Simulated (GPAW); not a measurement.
# O/Pb(110): converging a work function

Wanted: a convergence study on the slab O/Pb(110).

Calculated with GPAW 26.7.0; GPAW, PAW setups; slab in vacuum.

## 1. Set-up

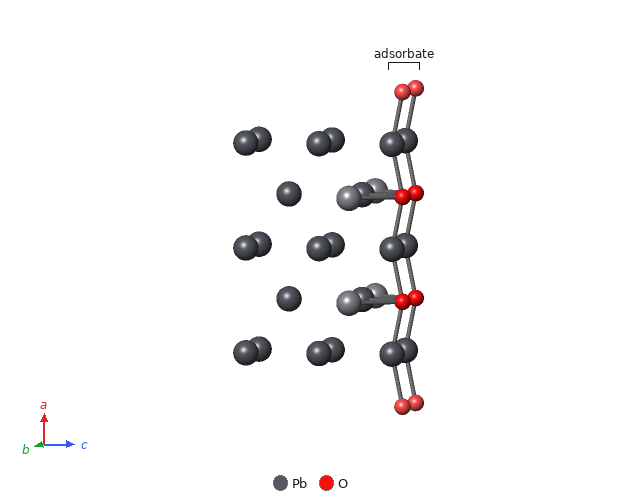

Start, viewed from the side, with the c axis across the page; lead dark grey, oxygen red. 2×1×1 cells are drawn. Some periodic images of atoms are drawn too.

The cell holds 6 atoms: 5 Pb and 1 O. Its edges and angles: a = 4.950 Å, b = 3.500 Å, c = 21.500 Å, α = 90.0°, β = 90.0°, γ = 90.0°. Vacuum lies along c.

## 2. Relaxing the atoms

Forces are removed first; all later runs use this geometry. The lowest 2 atoms are held at bulk positions and keep their forces.

The input, run.py:

```python
import json
import numpy as np
from ase import Atoms
from ase.constraints import FixAtoms
from ase.optimize import BFGS
from gpaw import GPAW, PW

slab = Atoms(
    ['Pb', 'Pb', 'Pb', 'Pb', 'Pb', 'O'],
    positions=[
        [0.00000, 0.00000, 7.00000],
        [2.47500, 1.75009, 8.75009],
        [0.00000, 0.00000, 10.50018],
        [2.47500, 1.75009, 12.25027],
        [0.00000, 0.00000, 14.00036],
        [2.47500, 0.00000, 14.50036]],
    cell=[[4.95, 0.0, 0.0], [0.0, 3.50018, 0.0], [0.0, 0.0, 21.50036]],
    pbc=[True, True, False])

slab.calc = GPAW(mode=PW(500), xc='PBE', kpts={'size': (7, 9, 1), 'gamma': True},
                 occupations={'name': 'fermi-dirac', 'width': 0.1}, nbands='140%',
                 convergence={'density': 0.0001}, maxiter=200,
                 poissonsolver={'dipolelayer': 'xy'},
                 symmetry={'tolerance': 1e-3}, txt='slab.txt')
result = {}
slab.set_constraint(FixAtoms([0, 1]))
path = []
opt = BFGS(slab, maxstep=0.2)
opt.attach(lambda: path.append((slab.get_potential_energy(), slab.positions.tolist(), slab.get_forces().tolist())))
result['relaxed'] = bool(opt.run(fmax=0.05, steps=30))
result['path'] = path
energy = slab.get_potential_energy()
fermi = slab.calc.get_fermi_level()
v = slab.calc.get_electrostatic_potential().mean((0, 1)) - fermi
n = slab.calc.get_pseudo_density().mean((0, 1))
L = slab.cell[2, 2]
z = np.arange(len(v)) * L / len(v)
low, high = slab.positions[:, 2].min(), slab.positions[:, 2].max()
below, above = np.interp([low - 4.8, high + 4.8], z, v)
slopes = [np.interp(x, z, np.gradient(v, z)) for x in (low - 4.8, high + 4.8)]
eps = np.array([[slab.calc.get_eigenvalues(k, s) for k in range(len(slab.calc.get_ibz_k_points()))]
                for s in range(slab.calc.get_number_of_spins())]) - fermi
top, bottom = eps[eps < 0].max(), eps[eps > 0].min()
dipole = slab.get_dipole_moment()[2]
print(f'energy {energy:.4f} eV, Fermi level {fermi:.4f} eV, dipole {dipole:.5f} e A')
print(f'potential 4.8 A off the faces, from the Fermi level: lower {below:.4f} eV, upper {above:.4f} eV')
print(f'slope of the potential there: lower {slopes[0]:.5f}, upper {slopes[1]:.5f} eV/A')
print(f'nearest levels on the mesh: {top:.4f} and {bottom:.4f} eV')
print('magnetic moment', round(slab.get_magnetic_moment(), 3))
result.update(energy=energy, fermi=fermi, dipole=dipole, below=below, above=above, slopes=slopes, edges=[top, bottom],
              z=z.tolist(), v=v.tolist(), n=n.tolist(), positions=slab.positions.tolist(),
              forces=slab.get_forces(apply_constraint=False).tolist(), moments=slab.get_magnetic_moments().tolist())
json.dump(result, open('result.json', 'w'))
```

Started as:

```
OMP_NUM_THREADS=1 OPENBLAS_NUM_THREADS=1 python run.py
```

The log of the run:

```text
Step          Energy          fmax
BFGS:    0      -23.729349        1.670128
BFGS:    1      -23.803030        1.713695
BFGS:    2      -24.340434        1.336545
BFGS:    3      -24.599542        0.312410
BFGS:    4      -24.602334        0.298105
BFGS:    5      -24.636858        0.133354
BFGS:    6      -24.639927        0.034784
energy -24.5911 eV, Fermi level 1.0513 eV, dipole 0.02223 e A
potential 4.8 A off the faces, from the Fermi level: lower 3.8166 eV, upper 3.5816 eV
slope of the potential there: lower -0.00141, upper 0.00081 eV/A
nearest levels on the mesh: -0.0047 and 0.0110 eV
magnetic moment 0.0
```

Wall time 25 min (1 thread of Arm Neoverse V2, shared host); peak memory 0.46 GiB.

Step by step:

```
step  energy less that of the first step (eV)  largest force (eV/Å)
   1                                   0.0000                1.6701
   2                                  -0.0754                1.7137
   3                                  -0.6195                1.3365
   4                                  -0.8712                0.3124
   5                                  -0.8737                0.2981
   6                                  -0.9053                0.1334
   7                                  -0.9077                0.0348
```

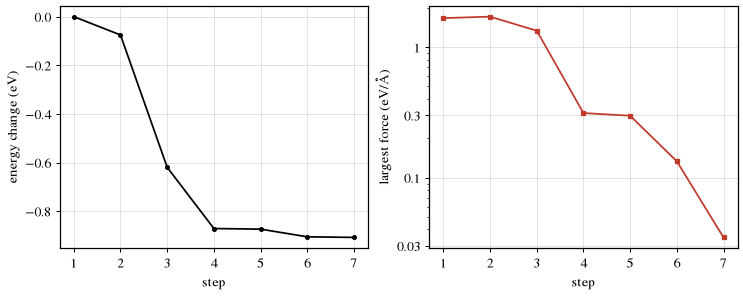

Energy and largest force along the relaxation.

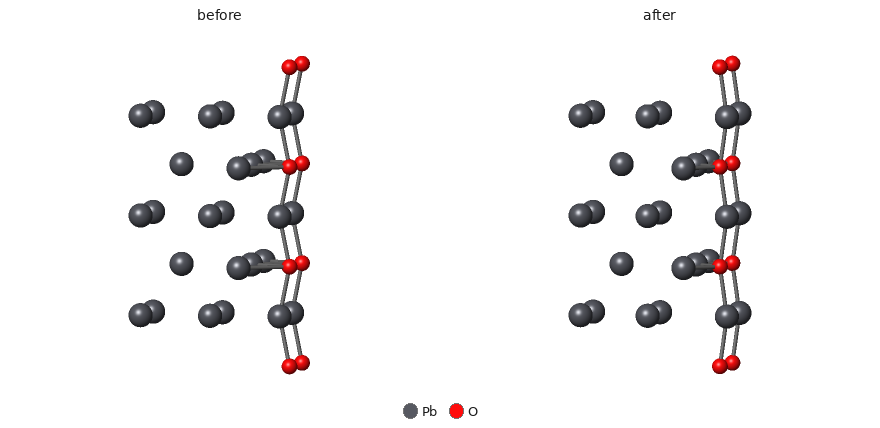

Before and after, at one scale.

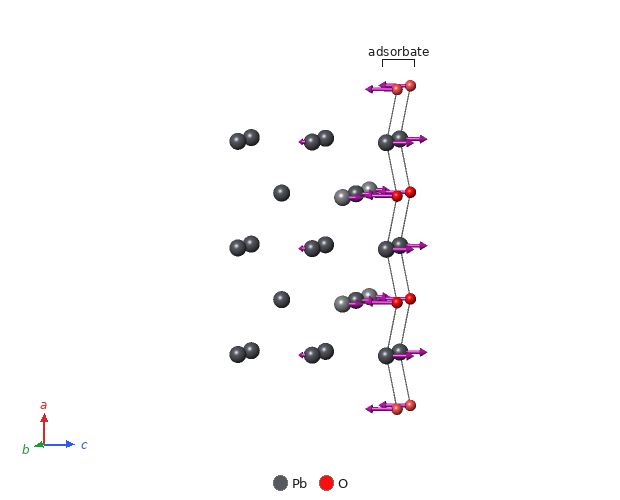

Displacements in the relaxation, exaggerated; the longest in the cell stands for 0.48 Å. 2×1×1 cells are drawn. Some periodic images of atoms are drawn too.

The atoms that moved most (Å):

```
atom     dx     dy      dz  length
  O6  0.000  0.000  -0.483   0.483
 Pb5  0.000  0.000   0.369   0.369
 Pb4  0.000  0.000   0.247   0.247
 Pb3  0.000  0.000  -0.124   0.124
```

The relaxed structure:

```xyz
6
Lattice="4.9500 0.0000 0.0000 0.0000 3.5002 0.0000 0.0000 0.0000 21.5004" Properties=species:S:1:pos:R:3
Pb    0.0000    0.0000    7.0000
Pb    2.4750    1.7501    8.7501
Pb    0.0000    0.0000   10.3759
Pb    2.4750    1.7501   12.4969
Pb    0.0000    0.0000   14.3693
O     2.4750    0.0000   14.0178
```

This step gave:

| Quantity | Value |
| --- | --- |
| dipole along the normal | 0.02223 e·Å |
| levels nearest the Fermi level on the mesh | -0.004669, 0.01099 eV from the Fermi level |
| upper work function | 3.582 eV |
| lower work function | 3.817 eV |

The electrostatic potential energy of an electron (without an applied field's), less the Fermi level, planar mean oscillates, so the rows of the table below give means over windows of 1.82 Å about each position, cut where the curve ends. Its maxima inside the range that stand out by 2 % of the span (Å: eV): 7.9: -3.19, 9.6: -4.38, 11.4: -0.615, 13.3: -2.91. Its minima: 7.0: -12.2, 8.7: -12.5, 10.4: -12.4, 12.5: -12.4, 14.2: -15.1.

Electrostatic potential energy of an electron (without an applied field's), less the Fermi level, planar mean against z; means over each step:

```
z (Å)  electrostatic potential energy of an electron (without an applied field's), less the Fermi level, planar mean (eV)
 0.91                                                                                                                3.81
 2.73                                                                                                                3.81
 4.55                                                                                                                3.66
 6.37                                                                                                               -3.94
 8.19                                                                                                               -7.58
10.01                                                                                                               -7.98
11.83                                                                                                               -5.45
13.65                                                                                                               -8.64
15.47                                                                                                              -0.146
17.29                                                                                                                3.54
19.11                                                                                                                3.58
20.93                                                                                                                3.59
```

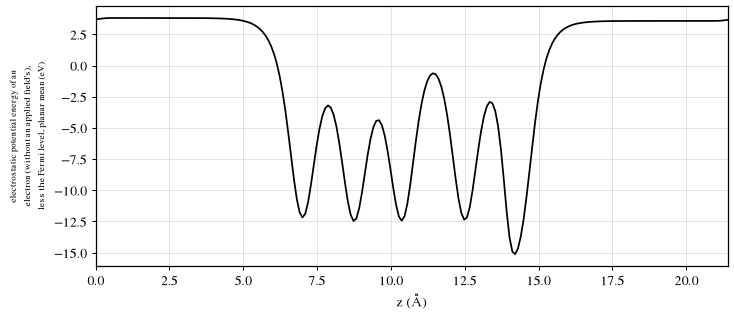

Electrostatic potential energy of an electron (without an applied field's), less the Fermi level, planar mean against z.

The pseudo valence density, planar mean oscillates, so the rows of the table below give means over windows of 1 Å about each position, cut where the curve ends. Its maxima inside the range that stand out by 2 % of the span (Å: e/Å³): 6.9: 0.721, 8.8: 0.752, 10.4: 0.761, 12.5: 0.748, 14.2: 1.00. Its minima: 7.9: 0.257, 9.6: 0.303, 11.5: 0.164, 13.2: 0.284.

The pseudo valence density, planar mean by z; means over each step:

```
z (Å)  pseudo valence density, planar mean (e/Å³)
    3                                      8.2e-5
    4                                      8.5e-4
    5                                     0.00965
    6                                       0.123
    7                                       0.564
    8                                       0.346
    9                                       0.554
   10                                       0.506
   11                                       0.332
   12                                       0.398
   13                                       0.446
   14                                       0.751
   15                                       0.333
   16                                      0.0228
   17                                     0.00165
   18                                      1.5e-4
   19                                      1.7e-5
```

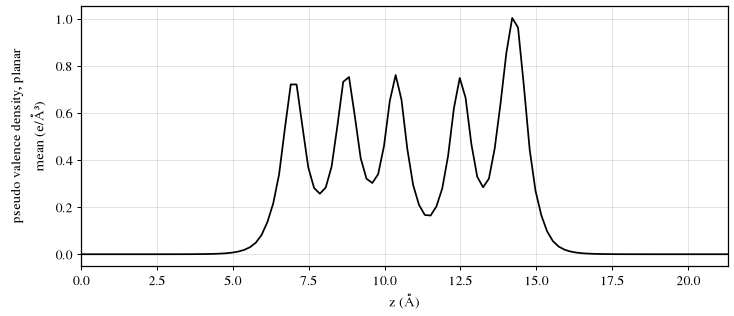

Pseudo valence density, planar mean against z.

The relaxation lowered the energy of the cell by 0.908 eV (energies extrapolated to zero smearing; the optimiser's log prints free energies). The largest force left on a free atom is 0.035 eV/Å.

## 3. The slab's potential

The work function is the vacuum plateau of the electrostatic potential less the Fermi level; a dipole layer lets the two faces have plateaus of their own.

run.py: that of step 2 with these lines changed.

```diff
@@ -3,4 +3,2 @@
 from ase import Atoms
-from ase.constraints import FixAtoms
-from ase.optimize import BFGS
 from gpaw import GPAW, PW
@@ -12,6 +10,6 @@
         [2.47500, 1.75009, 8.75009],
-        [0.00000, 0.00000, 10.50018],
-        [2.47500, 1.75009, 12.25027],
-        [0.00000, 0.00000, 14.00036],
-        [2.47500, 0.00000, 14.50036]],
+        [0.00000, 0.00000, 10.37587],
+        [2.47500, 1.75009, 12.49693],
+        [-0.00000, 0.00000, 14.36927],
+        [2.47500, 0.00000, 14.01781]],
     cell=[[4.95, 0.0, 0.0], [0.0, 3.50018, 0.0], [0.0, 0.0, 21.50036]],
@@ -21,3 +19,3 @@
                  occupations={'name': 'fermi-dirac', 'width': 0.1}, nbands='140%',
-                 convergence={'density': 0.0001}, maxiter=200,
+                 convergence={'density': 1e-05}, maxiter=200,
                  poissonsolver={'dipolelayer': 'xy'},
@@ -25,8 +23,2 @@
 result = {}
-slab.set_constraint(FixAtoms([0, 1]))
-path = []
-opt = BFGS(slab, maxstep=0.2)
-opt.attach(lambda: path.append((slab.get_potential_energy(), slab.positions.tolist(), slab.get_forces().tolist())))
-result['relaxed'] = bool(opt.run(fmax=0.05, steps=30))
-result['path'] = path
 energy = slab.get_potential_energy()
```

The log of the run:

```text
energy -24.5911 eV, Fermi level 1.0512 eV, dipole 0.02192 e A
potential 4.8 A off the faces, from the Fermi level: lower 3.8161 eV, upper 3.5825 eV
slope of the potential there: lower -0.00139, upper 0.00079 eV/A
nearest levels on the mesh: -0.0047 and 0.0109 eV
magnetic moment 0.0
```

The job ended after 5.2 min (1 thread; peak memory 0.45 GiB).

Numbers from this step:

```
dipole along the normal                    : 0.02192 e·Å
levels nearest the Fermi level on the mesh : -0.004672, 0.01092 eV from the Fermi level
upper work function                        : 3.583 eV
lower work function                        : 3.816 eV
```

The electrostatic potential energy of an electron (without an applied field's), less the Fermi level, planar mean oscillates, so the rows of the table below give means over windows of 1.82 Å about each position, cut where the curve ends. Its maxima inside the range that stand out by 2 % of the span (Å: eV): 7.9: -3.20, 9.6: -4.38, 11.4: -0.615, 13.3: -2.91. Its minima: 7.0: -12.2, 8.7: -12.5, 10.4: -12.4, 12.5: -12.4, 14.2: -15.1.

The electrostatic potential energy of an electron (without an applied field's), less the Fermi level, planar mean by z; means over each step:

```
z (Å)  electrostatic potential energy of an electron (without an applied field's), less the Fermi level, planar mean (eV)
 0.91                                                                                                                3.80
 2.73                                                                                                                3.81
 4.55                                                                                                                3.66
 6.37                                                                                                               -3.94
 8.19                                                                                                               -7.58
10.01                                                                                                               -7.98
11.83                                                                                                               -5.45
13.65                                                                                                               -8.64
15.47                                                                                                              -0.145
17.29                                                                                                                3.54
19.11                                                                                                                3.58
20.93                                                                                                                3.59
```

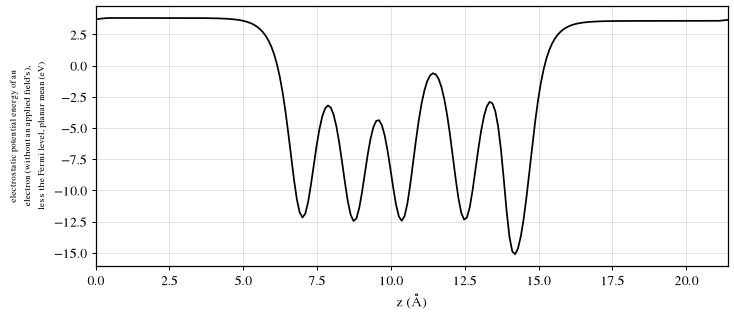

Electrostatic potential energy of an electron (without an applied field's), less the Fermi level, planar mean against z.

The pseudo valence density, planar mean oscillates, so the rows of the table below give means over windows of 2 Å about each position, cut where the curve ends. Its maxima inside the range that stand out by 2 % of the span (Å: e/Å³): 6.9: 0.721, 8.8: 0.752, 10.4: 0.761, 12.5: 0.748, 14.2: 1.00. Its minima: 7.9: 0.257, 9.6: 0.303, 11.5: 0.164, 13.2: 0.284.

Table of pseudo valence density, planar mean by z; means over each step:

```
z (Å)  pseudo valence density, planar mean (e/Å³)
    2                                      1.4e-5
    4                                     0.00151
    6                                       0.203
    8                                       0.489
   10                                       0.474
   12                                       0.390
   14                                       0.587
   16                                      0.0480
   18                                      2.8e-4
   20                                      3.3e-6
```

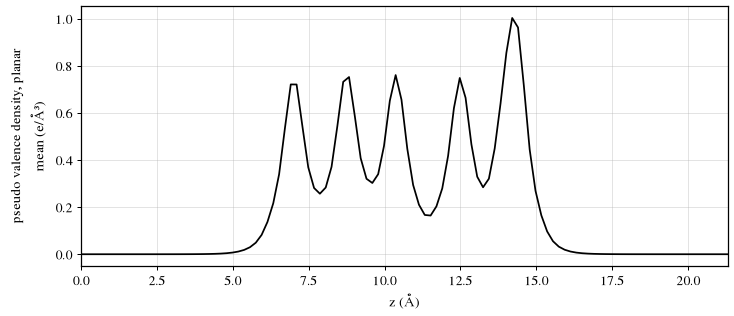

Pseudo valence density, planar mean, plotted against z.

Force by atom:

```
atom  x (eV/Å)  y (eV/Å)  z (eV/Å)   size
 Pb1     0.000     0.000     0.094  0.094
 Pb2     0.000     0.000    -0.203  0.203
 Pb3     0.000     0.000     0.027  0.027
 Pb4     0.000     0.000     0.007  0.007
 Pb5     0.000     0.000     0.028  0.028
  O6     0.000     0.000     0.035  0.035
```

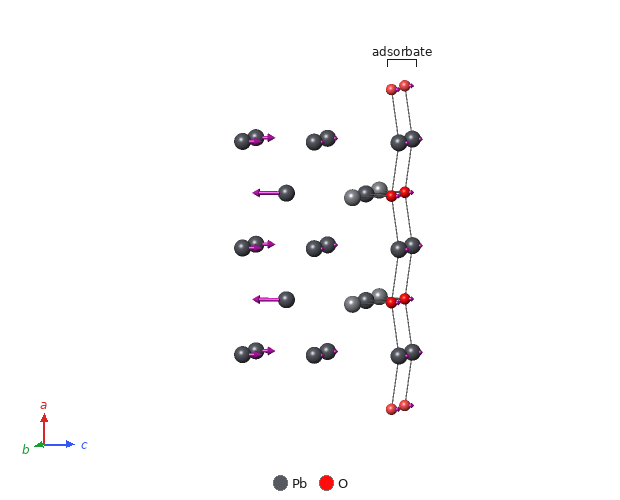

Force as arrows, the longest 0.203 eV/Å. 2×1×1 cells are drawn. Some periodic images of atoms are drawn too.

The potential is flat to 0.001 eV/Å where it is read, so the vacuum is wide enough.

## 4. Cutoff 200

The cutoff limits how sharply the smooth valence waves can vary, which tells mostly near the atoms.

run.py: that of step 3 with these lines changed.

```diff
@@ -17,3 +17,3 @@
 
-slab.calc = GPAW(mode=PW(500), xc='PBE', kpts={'size': (7, 9, 1), 'gamma': True},
+slab.calc = GPAW(mode=PW(200), xc='PBE', kpts={'size': (7, 9, 1), 'gamma': True},
                  occupations={'name': 'fermi-dirac', 'width': 0.1}, nbands='140%',
```

The log of the run:

```text
energy 2.1951 eV, Fermi level 1.0986 eV, dipole 0.01675 e A
potential 4.8 A off the faces, from the Fermi level: lower 3.8603 eV, upper 3.5973 eV
slope of the potential there: lower -0.01146, upper 0.00396 eV/A
nearest levels on the mesh: -0.0037 and 0.0093 eV
magnetic moment 0.0
```

The job ended after 83 s (1 thread; peak memory 0.2 GiB).

The run finished. A setting was moved off its sound value on purpose, so it serves as a test and not as the result.

The fault put into the input: a cutoff under that of the base run: the energy of the cell lies 27 eV from the base value (ecut = 200).

Side by side:

```
                     quantity  this run  sound run  difference
dipole along the normal (e·Å)  0.016749   0.021921    -0.00517
     upper work function (eV)    3.5973     3.5825      0.0148
     lower work function (eV)    3.8603     3.8161      0.0442
```

The two runs differ clearly in the lower work function: 3.86 eV against 3.82 eV.

## 5. Cutoff 300

The cutoff limits how sharply the smooth valence waves can vary, which tells mostly near the atoms.

run.py: that of step 4 with these lines changed.

```diff
@@ -17,3 +17,3 @@
 
-slab.calc = GPAW(mode=PW(200), xc='PBE', kpts={'size': (7, 9, 1), 'gamma': True},
+slab.calc = GPAW(mode=PW(300), xc='PBE', kpts={'size': (7, 9, 1), 'gamma': True},
                  occupations={'name': 'fermi-dirac', 'width': 0.1}, nbands='140%',
```

The log of the run:

```text
energy -15.5298 eV, Fermi level 1.0640 eV, dipole 0.02147 e A
potential 4.8 A off the faces, from the Fermi level: lower 3.8213 eV, upper 3.5928 eV
slope of the potential there: lower -0.00270, upper 0.00165 eV/A
nearest levels on the mesh: -0.0051 and 0.0096 eV
magnetic moment 0.0
```

Run time: 2.2 min. Hardware: 1 thread; peak memory 0.27 GiB.

The run finished. A setting was moved off its sound value on purpose, so it serves as a test and not as the result.

The fault put into the input: a cutoff under that of the base run: the energy of the cell lies 9.1 eV from the base value (ecut = 300).

The two runs compared:

```
                     quantity  this run  sound run  difference
dipole along the normal (e·Å)  0.021475   0.021921     -4.5e-4
     upper work function (eV)    3.5928     3.5825      0.0103
     lower work function (eV)    3.8213     3.8161     0.00522
```

(Continued in part 2 of 3.)

[Logs are printed without paths, hosts, clocks, repeated set-up lines and the standing remarks that a program may print on its own settings, such as how far it seeks lower states.]

[Hosts, paths, dates, database ids (printed as entryN), source tags and the programs' standing remarks are cut or masked in the printed files.]
